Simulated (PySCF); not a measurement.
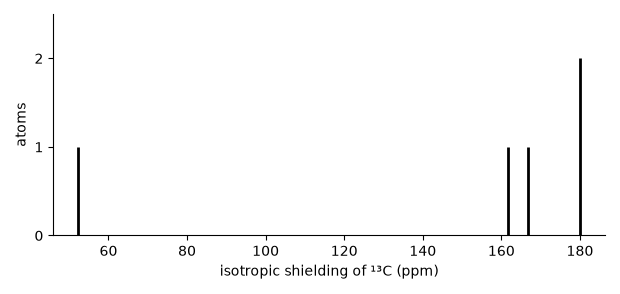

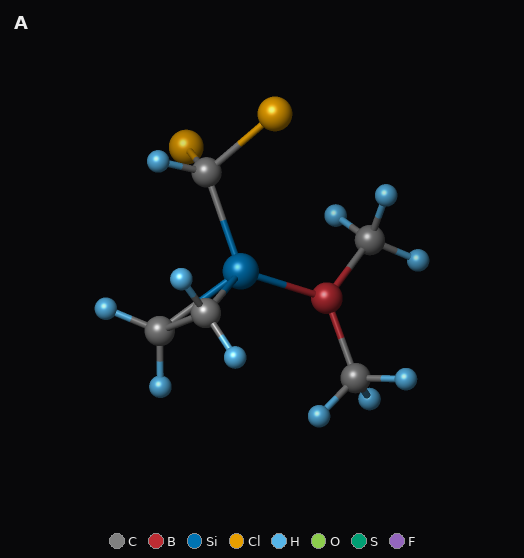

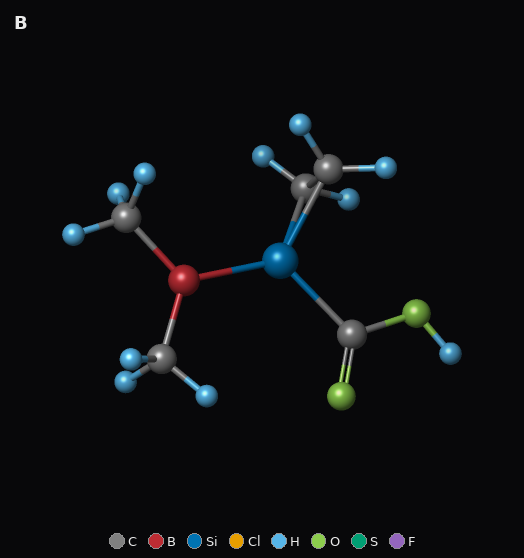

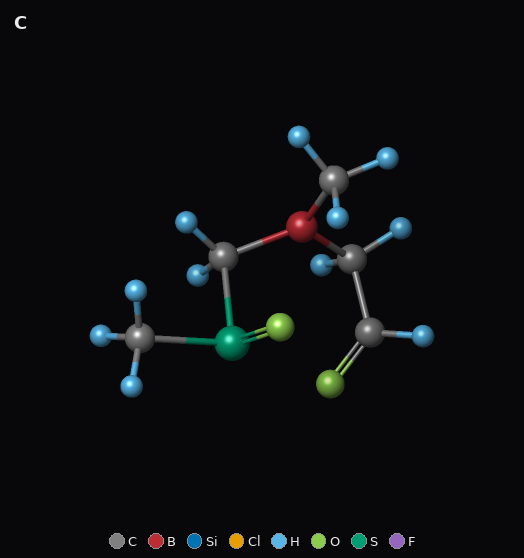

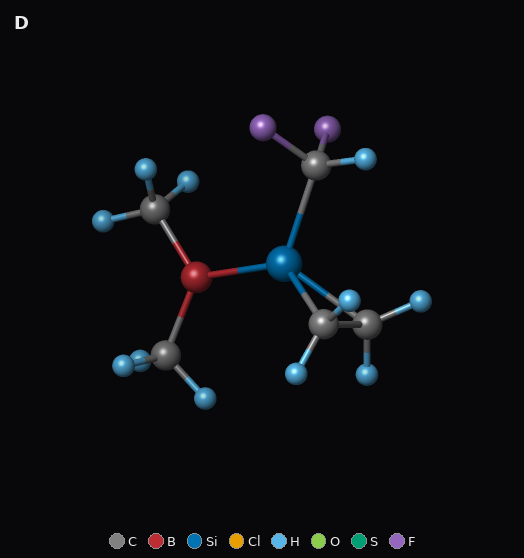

The sticks are computed shieldings of one of the molecules, for one fixed geometry (GFN2-xTB) with near-equal lines merged to their mean. Low shielding means a high chemical shift. Method: GIAO PBE0/pcSseg-1 NMR shielding, non-relativistic, gas phase (PySCF 2.14.0).

Question: Which molecule gives this pattern?

Answer: D, `CB(C)[Si]1(C(F)F)CC1`. Its 5 C atoms give lines at 52.3, 161.6, 166.7, 180.0 (2 atoms) ppm.

The geometry is semi-empirical. Around B, Si such bond lengths and angles can be off by a tenth of an ångström or more and by several degrees, and values that hang on the shape move with them.

Cost: 4 timed runs behind this (PBE0/pcSseg-1 NMR shielding; inputs of 20 atoms) took 80 s to 1.7 min of wall time each, on one thread of Arm Neoverse N1. The hosts were shared, so the times are rough.
